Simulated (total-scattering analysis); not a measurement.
# Heating wurtzite GaN: energy and volume

432 atoms of wurtzite GaN were heated step by step at zero pressure. The method: classical molecular dynamics, bond-order potential (Nord, Albe, Erhart and Nordlund, J. Phys.: Condens. Matter 15, 5649 (2003)). Each point is an average over 5.2 ps; the energy holds the mean potential energy and 3/2 kT of motion. The runs at 2760 and 4210 K are left out, neither a sound crystal nor a full liquid.

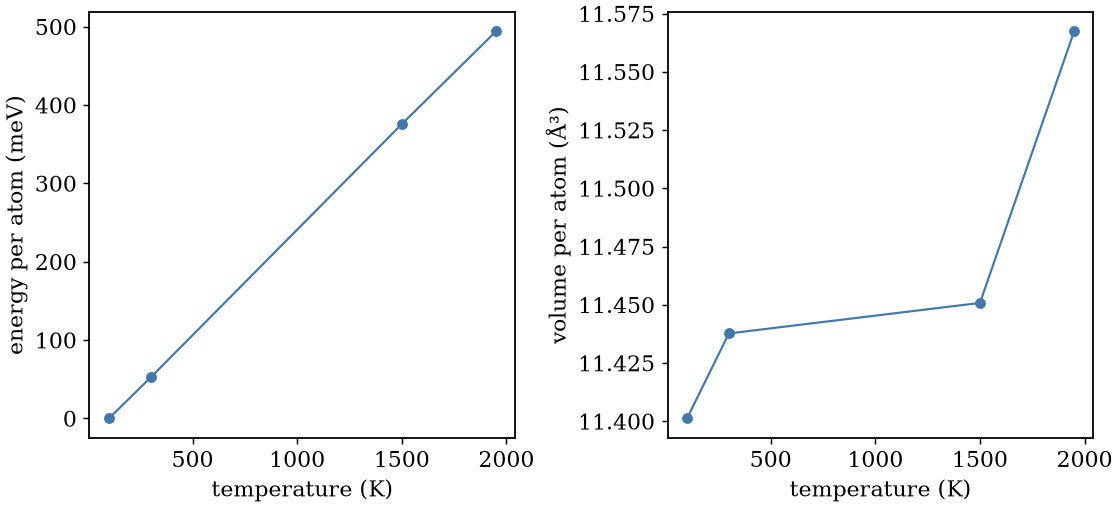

In the crystal the energy rises in a nearly straight line. Up to 1500 K its slope is 3.12 k per atom (k is Boltzmann's constant). Classical mechanics gives 3 k for atoms on harmonic springs, half in motion and half in the springs: the rule of Dulong and Petit. Quantum effects, which this run leaves out, would lower it at low temperature. None of the runs shown melted in its few picoseconds. A small perfect crystal without a surface can be heated well beyond its melting point before it melts.

Unless a measurement is named, the values are calculated.

Measured cost: 77 s on 1 thread of Arm Neoverse V1, shared host (LAMMPS, dynamics of 58053 steps in all, GaN, 432 atoms).
